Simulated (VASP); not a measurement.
# Adsorption sites of O on Ir(111), part 4 of 7

Aim: adsorption energies of O on the high-symmetry sites of Ir(111), at a coverage of 1/4.

VASP 6.6.1, plane waves and PAW; the level of theory is named at each step.

So far. Step 4 (Surface relaxation): The run ended after 8 ionic steps, 0.174 eV below its first step, once the forces on the free atoms met EDIFFG = -0.03. Step 5 (Vacuum level and density of states): The vacuum level lies 5.19 eV above the Fermi level at the upper face; both faces agree, as the slab has next to no dipole.

## (6) Relaxing the adsorbate, site ontop

This step: RPBE, no spin polarisation; plane waves and PAW (Ir, O) (VASP 6.6.1).

System of this step: Ir12O (Ir(111)). The cell holds 13 atoms: 12 Ir and 1 O. Cell: a = 5.498 Å, b = 5.498 Å, c = 19.489 Å, α = 90.0°, β = 90.0°, γ = 60.0°. It derives from Ir. O over the ontop site of Ir(111). Vacuum lies along c.

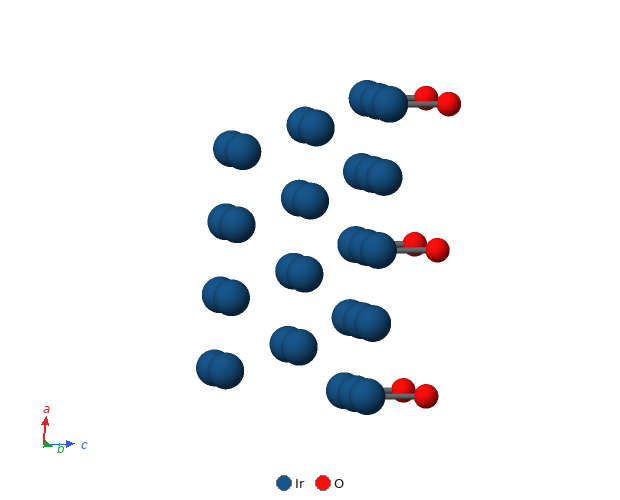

The cell of this step (iridium blue, oxygen red). 2×1×1 cells are drawn. Some periodic images of atoms are drawn too.

The adsorbate starts over a high-symmetry site, and it relaxes with the upper layers within that symmetry.

Input file INCAR:

```
SYSTEM = Ir12O
PREC = Normal
ENCUT = 440
EDIFF = 1E-05
NELM = 120
ISMEAR = 1
SIGMA = 0.15
LREAL = Auto
ALGO = Fast
GGA = RP
NBANDS = 70
LASPH = .TRUE.
LORBIT = 11
LWAVE = .FALSE.
LCHARG = .FALSE.
KPAR = 4
IBRION = 2
NSW = 50
ISIF = 2
EDIFFG = -0.03
POTIM = 0.4
MAXMIX = 40
IDIPOL = 3
LDIPOL = .TRUE.
DIPOL = 0.5 0.5 0.513
```

Input file POSCAR:

```
Ir12O
1.0
    5.4979375885      0.0000000000      0.0000000000
    2.7489687943      4.7613536201      0.0000000000
    0.0000000000      0.0000000000     19.4890472432
Ir O
12 1
Selective dynamics
Direct
    0.1666666700      0.1666666700      0.3848315400  F F F
    0.6666666700      0.1666666700      0.3848315400  F F F
    0.1666666700      0.6666666700      0.3848315400  F F F
    0.6666666700      0.6666666700      0.3848315400  F F F
    0.8333333300      0.3333333300      0.4968111200  T T T
    0.3333333300      0.3333333300      0.4968111200  T T T
    0.8333333300      0.8333333300      0.4968111200  T T T
    0.3333333300      0.8333333300      0.4968111200  T T T
    0.0000000000      0.0000000000      0.6087625600  T T T
    0.5000000000      0.0000000000      0.6087625600  T T T
    0.0000000000      0.5000000000      0.6087625600  T T T
    0.5000000000      0.5000000000      0.6087625600  T T T
    0.0000000000      0.0000000000      0.7062532200  T T T
```

Input file KPOINTS:

```
Automatic mesh
0
Gamma
6 6 1
0 0 0
```

Potentials, in the order of the species: Ir and O (PBE family, release 64).

On the command line:

```bash
$ mpirun -np 4 vasp_std
```

What it wrote:

```text
[banner, memory and clock lines left out]
running    4 mpi-ranks, on    1 nodes
 distrk:  each k-point on    1 cores,    4 groups
 distr:  one band on    1 cores,    1 groups

 POSCAR found type information on POSCAR IrO
 POSCAR found :  2 types and      13 ions
 [... a notice as in an earlier step ...]

 LDA part: xc-table for (Slater+PW92), standard interpolation
 POSCAR, INCAR and KPOINTS ok, starting setup
 FFT: planning ... GRIDC
 FFT: planning ... GRID_SOFT
 FFT: planning ... GRID
 WAVECAR not read
 entering main loop
       N       E                     dE             d eps       ncg     rms          rms(c)
DAV:   1     0.104136290233E+04    0.10414E+04   -0.42561E+04   980   0.123E+03
DAV:   2     0.240726397260E+02   -0.10173E+04   -0.94461E+03  1010   0.408E+02
DAV:   3    -0.972002576195E+02   -0.12127E+03   -0.11295E+03  1424   0.121E+02
DAV:   4    -0.106138429321E+03   -0.89382E+01   -0.83774E+01  1344   0.318E+01
DAV:   5    -0.106562276402E+03   -0.42385E+00   -0.40440E+00  1466   0.618E+00    0.451E+01
RMM:   6    -0.110755840987E+03   -0.41936E+01   -0.21616E+01  1008   0.236E+01    0.387E+01
RMM:   7    -0.152865459344E+03   -0.42110E+02   -0.85454E+01  1283   0.291E+01    0.587E+01
RMM:   8    -0.112344821793E+03    0.40521E+02   -0.19877E+01  1006   0.184E+01    0.272E+01
RMM:   9    -0.109827801537E+03    0.25170E+01   -0.45669E+01  1249   0.269E+01    0.298E+01
RMM:  10    -0.994529518385E+02    0.10375E+02   -0.67358E+00   990   0.127E+01    0.129E+01
RMM:  11    -0.972863980146E+02    0.21666E+01   -0.76985E+00  1025   0.800E+00    0.844E+00
RMM:  12    -0.966627137437E+02    0.62368E+00   -0.21505E+00  1135   0.541E+00    0.342E+00
RMM:  13    -0.966619924818E+02    0.72126E-03   -0.60059E-01  1319   0.185E+00    0.289E+00
RMM:  14    -0.966487076564E+02    0.13285E-01   -0.87622E-02  1281   0.688E-01    0.246E+00
RMM:  15    -0.966572640284E+02   -0.85564E-02   -0.11864E-01  1073   0.152E+00    0.260E+00
RMM:  16    -0.966081613030E+02    0.49103E-01   -0.43400E-02  1063   0.840E-01    0.146E+00
RMM:  17    -0.965911349265E+02    0.17026E-01   -0.31964E-02  1059   0.808E-01    0.700E-01
RMM:  18    -0.965907222512E+02    0.41268E-03   -0.14331E-02  1302   0.311E-01    0.519E-01
RMM:  19    -0.965907416869E+02   -0.19436E-04   -0.27858E-03  1181   0.164E-01    0.391E-01
RMM:  20    -0.965906063864E+02    0.13530E-03   -0.40881E-03  1149   0.207E-01    0.214E-01
RMM:  21    -0.965911507398E+02   -0.54435E-03   -0.23395E-03  1245   0.144E-01    0.269E-01
RMM:  22    -0.965906901329E+02    0.46061E-03   -0.41515E-04  1107   0.671E-02    0.800E-02
RMM:  23    -0.965909346777E+02   -0.24454E-03   -0.19433E-04  1041   0.435E-02    0.938E-02
RMM:  24    -0.965909713193E+02   -0.36642E-04   -0.96077E-05   867   0.311E-02    0.477E-02
RMM:  25    -0.965910847637E+02   -0.11344E-03   -0.44442E-05   742   0.229E-02    0.503E-02
RMM:  26    -0.965912233332E+02   -0.13857E-03   -0.63761E-05   785   0.207E-02    0.354E-02
RMM:  27    -0.965912900778E+02   -0.66745E-04   -0.38221E-05   716   0.158E-02    0.271E-02
RMM:  28    -0.965913011811E+02   -0.11103E-04   -0.67407E-06   561   0.863E-03    0.169E-02
RMM:  29    -0.965913068369E+02   -0.56558E-05   -0.67298E-06   564   0.991E-03
   1 F= -.96591307E+02 E0= -.96586786E+02  d E =-.965913E+02
 curvature:   0.00 expect dE= 0.000E+00 dE for cont linesearch  0.000E+00
 trial: gam= 0.00000 g(F)=  0.447E+00 g(S)=  0.000E+00 ort = 0.000E+00 (trialstep = 0.100E+01)
 search vector abs. value=  0.447E+00
 bond charge predicted
       N       E                     dE             d eps       ncg     rms          rms(c)
DAV:   1    -0.965667899023E+02    0.24511E-01   -0.80273E+01  1004   0.317E+01    0.599E+00
RMM:   2    -0.975653246250E+02   -0.99853E+00   -0.29508E+00   989   0.783E+00    0.970E+00
RMM:   3    -0.969605469621E+02    0.60478E+00   -0.83795E-01  1055   0.422E+00    0.616E+00
RMM:   4    -0.969467071998E+02    0.13840E-01   -0.25104E-01  1147   0.194E+00    0.511E+00
RMM:   5    -0.966978630954E+02    0.24884E+00   -0.37349E-01  1149   0.214E+00    0.310E+00
RMM:   6    -0.966901514686E+02    0.77116E-02   -0.70158E-02  1214   0.835E-01    0.288E+00
RMM:   7    -0.966655471235E+02    0.24604E-01   -0.18443E-02  1046   0.507E-01    0.209E+00
RMM:   8    -0.966451513378E+02    0.20396E-01   -0.30208E-02  1117   0.703E-01    0.116E+00
RMM:   9    -0.966391946038E+02    0.59567E-02   -0.86399E-03  1134   0.323E-01    0.851E-01
RMM:  10    -0.966369699782E+02    0.22246E-02   -0.38701E-03  1273   0.185E-01    0.663E-01
RMM:  11    -0.966353660273E+02    0.16040E-02   -0.11581E-03  1117   0.130E-01    0.400E-01
RMM:  12    -0.966343324004E+02    0.10336E-02   -0.17802E-03  1167   0.134E-01    0.153E-01
RMM:  13    -0.966344515084E+02   -0.11911E-03   -0.48130E-04  1266   0.645E-02    0.114E-01
RMM:  14    -0.966345237589E+02   -0.72250E-04   -0.14870E-04  1015   0.436E-02    0.662E-02
RMM:  15    -0.966345707005E+02   -0.46942E-04   -0.11107E-04   968   0.317E-02    0.286E-02
RMM:  16    -0.966346676301E+02   -0.96930E-04   -0.10454E-04   913   0.303E-02    0.500E-02
RMM:  17    -0.966347029881E+02   -0.35358E-04   -0.16688E-05   584   0.185E-02    0.202E-02
RMM:  18    -0.966347257832E+02   -0.22795E-04   -0.96772E-06   560   0.145E-02    0.169E-02
RMM:  19    -0.966347357975E+02   -0.10014E-04   -0.38720E-06   559   0.876E-03    0.175E-02
RMM:  20    -0.966347483019E+02   -0.12504E-04   -0.43039E-06   558   0.865E-03    0.882E-03
RMM:  21    -0.966347619066E+02   -0.13605E-04   -0.32609E-06   560   0.758E-03    0.723E-03
RMM:  22    -0.966347673603E+02   -0.54536E-05   -0.15487E-06   508   0.551E-03
   2 F= -.96634767E+02 E0= -.96634447E+02  d E =-.434605E-01
[... from here on, the cycles between the ionic steps are left out ...]
   3 F= -.96735174E+02 E0= -.96733539E+02  d E =-.143867E+00
   4 F= -.96754737E+02 E0= -.96754376E+02  d E =-.195628E-01
   5 F= -.96761322E+02 E0= -.96762064E+02  d E =-.261478E-01
   6 F= -.96770394E+02 E0= -.96771300E+02  d E =-.907220E-02
   7 F= -.96774985E+02 E0= -.96776046E+02  d E =-.136633E-01
   8 F= -.96775470E+02 E0= -.96776590E+02  d E =-.141476E-01
   9 F= -.96777929E+02 E0= -.96779009E+02  d E =-.245976E-02
  10 F= -.96777868E+02 E0= -.96778998E+02  d E =-.239821E-02
  11 F= -.96777798E+02 E0= -.96778913E+02  d E =-.232834E-02
  12 F= -.96778947E+02 E0= -.96779840E+02  d E =-.114906E-02
  13 F= -.96778979E+02 E0= -.96779904E+02  d E =-.118144E-02
  14 F= -.96779458E+02 E0= -.96780304E+02  d E =-.478129E-03
  15 F= -.96779742E+02 E0= -.96780461E+02  d E =-.762136E-03
  16 F= -.96779750E+02 E0= -.96780485E+02  d E =-.770447E-03
  17 F= -.96779742E+02 E0= -.96780469E+02  d E =-.762630E-03
  18 F= -.96780005E+02 E0= -.96780820E+02  d E =-.262589E-03
  19 F= -.96780017E+02 E0= -.96780842E+02  d E =-.275218E-03
 curvature:  -0.44 expect dE=-0.125E-03 dE for cont linesearch -0.199E-05
 trial: gam= 0.39094 g(F)=  0.282E-03 g(S)=  0.000E+00 ort = 0.523E-04 (trialstep = 0.754E+00)
 search vector abs. value=  0.416E-03
 bond charge predicted
       N       E                     dE             d eps       ncg     rms          rms(c)
DAV:   1    -0.967801417197E+02   -0.11741E-03   -0.38322E-02   980   0.600E-01    0.149E-01
RMM:   2    -0.967801729435E+02   -0.31224E-04   -0.47525E-04   984   0.126E-01    0.129E-01
RMM:   3    -0.967801692916E+02    0.36520E-05   -0.15265E-04  1048   0.496E-02    0.126E-01
RMM:   4    -0.967801788859E+02   -0.95943E-05   -0.25973E-05   620   0.239E-02
  20 F= -.96780179E+02 E0= -.96781028E+02  d E =-.161552E-03
 trial-energy change:   -0.000162  1 .order   -0.000134   -0.000228   -0.000039
 step:   0.9119(harm=  0.9119)  dis= 0.00175  next Energy=   -96.780155 (dE=-0.138E-03)
 reached required accuracy - stopping structural energy minimisation
```

The job ended after 5.7 min (4 MPI ranks of AMD EPYC 9R45, shared host; peak memory 1.5 GiB).

Parts of OUTCAR (step 6):

```text
   k-points           NKPTS =      7   k-points in BZ     NKDIM =      7   number of bands    NBANDS=     70

   NELECT =     114.0000    total number of electrons

 dipolmoment           0.000000      0.000000      0.150970 electrons x Angstroem

 E-fermi :  -0.1792

 k-point     1 :       0.0000    0.0000    0.0000
  band No.  band energies     occupation
    ...
     46      -0.8319      2.00000
     47      -0.8259      2.00000
     48      -0.8258      2.00000
     49      -0.5043      2.00898
     50      -0.5041      2.00902
     51       0.1084     -0.02067
     52       0.1084     -0.02067
     53       0.1670     -0.00523
     54       0.1921     -0.00258
     55       0.1921     -0.00258
    ...

  Total       -9.4680059     -9.4680059     -0.0256803     -0.0000000     -0.0000000      0.0000000
  in kB      -29.7336517    -29.7336517     -0.0806474     -0.0000000     -0.0000000      0.0000000
  external PRESSURE =     -19.8493169 kB  Pullay stress =       0.0000000 kB

 POSITION                                       TOTAL-FORCE (eV/Angst)
 -----------------------------------------------------------------------------------
      1.37448      0.79356      7.50000        -0.112018     -0.064674      0.045513
      4.12345      0.79356      7.50000         0.112018     -0.064674      0.045513
      2.74897      3.17424      7.50000         0.000000      0.129347      0.045513
      5.49794      3.17424      7.50000         0.000000      0.000000     -0.201765
      5.49794      1.56772      9.69804         0.000000      0.000345      0.009609
      2.74897      1.58712      9.66407         0.000000      0.000000      0.008973
      6.88922      3.97749      9.69804        -0.000299     -0.000173      0.009609
      4.10665      3.97749      9.69804         0.000299     -0.000173      0.009609
      2.74897      4.76135     12.01624         0.000000      0.000000      0.004440
      2.74897      0.00761     11.83609         0.000000      0.003900      0.012257
      1.38108      2.37687     11.83609         0.003377     -0.001950      0.012257
      4.11686      2.37687     11.83609        -0.003377     -0.001950      0.012257
      2.74897      4.76135     13.81762         0.000000      0.000000     -0.013786
 -----------------------------------------------------------------------------------
    total drift:                               -0.000017     -0.000010     -0.010811

  FREE ENERGIE OF THE ION-ELECTRON SYSTEM (eV)
  ---------------------------------------------------
  free  energy   TOTEN  =       -96.7801788859 eV

  energy  without entropy=      -96.7827265831  energy(sigma->0) =      -96.78102812

 vacuum level on the upper side and lower side of the slab         5.993         4.948

[... 7 parts as in an earlier step ...]

[... 10 further parts left out ...]
```

Relaxation path:

```
step  energy less that of the first step (eV)  largest force (eV/Å)
   1                                   0.0000                2.6633
   2                                  -0.0435                3.3122
   3                                  -0.1439                0.4535
   4                                  -0.1634                0.3364
   5                                  -0.1700                0.2613
   6                                  -0.1791                0.1833
   7                                  -0.1837                0.1410
   8                                  -0.1842                0.1937
   9                                  -0.1866                0.1070
  10                                  -0.1866                0.1205
  11                                  -0.1865                0.1400
  12                                  -0.1876                0.1765
  13                                  -0.1877                0.1474
  14                                  -0.1882                0.0961
  15                                  -0.1884                0.0622
  16                                  -0.1884                0.0588
  17                                  -0.1884                0.0595
  18                                  -0.1887                0.0406
  19                                  -0.1887                0.0525
  20                                  -0.1889                0.0138
```

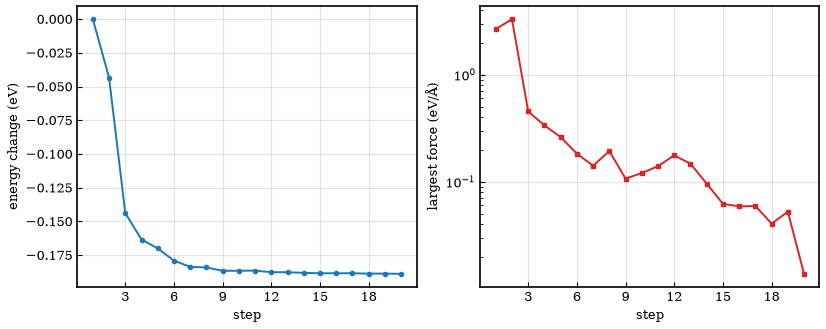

Energy and largest force along the relaxation.

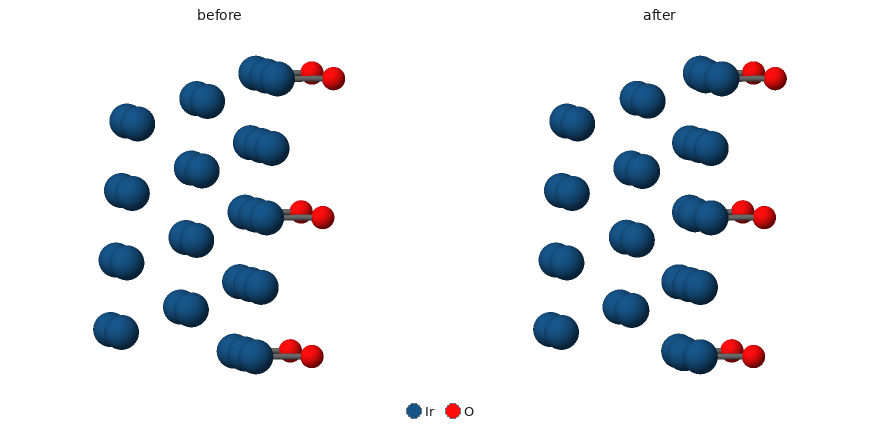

The structure before and after the relaxation, drawn at the same scale.

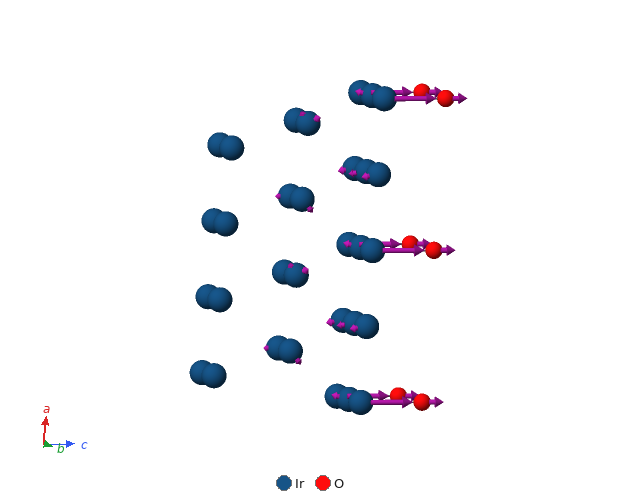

Displacements in the relaxation, exaggerated; the longest in the cell stands for 0.15 Å. 2×1×1 cells are drawn. Some periodic images of atoms are drawn too.

The atoms that moved most (Å):

```
atom      dx      dy      dz  length
 Ir9   0.000   0.000   0.152   0.152
 O13   0.000   0.000   0.053   0.053
Ir11   0.007  -0.004  -0.028   0.029
Ir10   0.000   0.008  -0.028   0.029
Ir12  -0.007  -0.004  -0.028   0.029
 Ir7   0.017   0.010   0.016   0.025
 Ir8  -0.017   0.010   0.016   0.025
 Ir5   0.000  -0.019   0.016   0.025
```

The relaxed structure:

```cif
data_structure
_symmetry_space_group_name_H-M 'P 1'
_symmetry_Int_Tables_number 1
_cell_length_a 5.4979
_cell_length_b 5.4979
_cell_length_c 19.4890
_cell_angle_alpha 90.000
_cell_angle_beta 90.000
_cell_angle_gamma 60.000
_cell_volume 510.18
loop_
_atom_site_label
_atom_site_type_symbol
_atom_site_fract_x
_atom_site_fract_y
_atom_site_fract_z
_atom_site_occupancy
Ir1 Ir 0.16667 0.16667 0.38483 1
Ir2 Ir 0.66667 0.16667 0.38483 1
Ir3 Ir 0.16667 0.66667 0.38483 1
Ir4 Ir 0.66667 0.66667 0.38483 1
Ir5 Ir 0.83537 0.32926 0.49761 1
Ir6 Ir 0.33333 0.33333 0.49587 1
Ir7 Ir 0.83537 0.83537 0.49761 1
Ir8 Ir 0.32926 0.83537 0.49761 1
Ir9 Ir 0.00000 0.00000 0.61656 1
Ir10 Ir 0.49920 0.00160 0.60732 1
Ir11 Ir 0.00160 0.49920 0.60732 1
Ir12 Ir 0.49920 0.49920 0.60732 1
O13 O 0.00000 0.00000 0.70899 1
```

Numbers from this step:

| Property | Result |
| --- | --- |
| electronic cycles | 181 |
| electrons | 114 |
| free energy (TOTEN) | -96.7802 eV |
| energy at zero smearing | -96.7810 eV |
| Fermi energy | -0.1792 eV |
| dipole moment | 0, 0, 0.1510 e·Å |

The run ended after 20 ionic steps, 0.189 eV below its first step, once the forces on the free atoms met EDIFFG = -0.03.

VASP counts the dipole in electrons times Å, so a positive number points the physical dipole along −c.

(Part 4 of 7 ends here.)

[Lines on the potential files, build, host, timing and source positions are cut from VASP's logs without a mark.]

[Logs are printed without paths, hosts, clocks, repeated set-up lines and the standing remarks that a program may print on its own settings, such as how far it seeks lower states.]

[Hosts, paths, dates, database ids (printed as entryN), source tags and the programs' standing remarks are cut or masked in the printed files.]

[Runs that stopped without an error message from VASP are left out.]

[In band tables of VASP the shares of atoms and orbitals are scaled to a sum of 1 inside the atoms' spheres.]
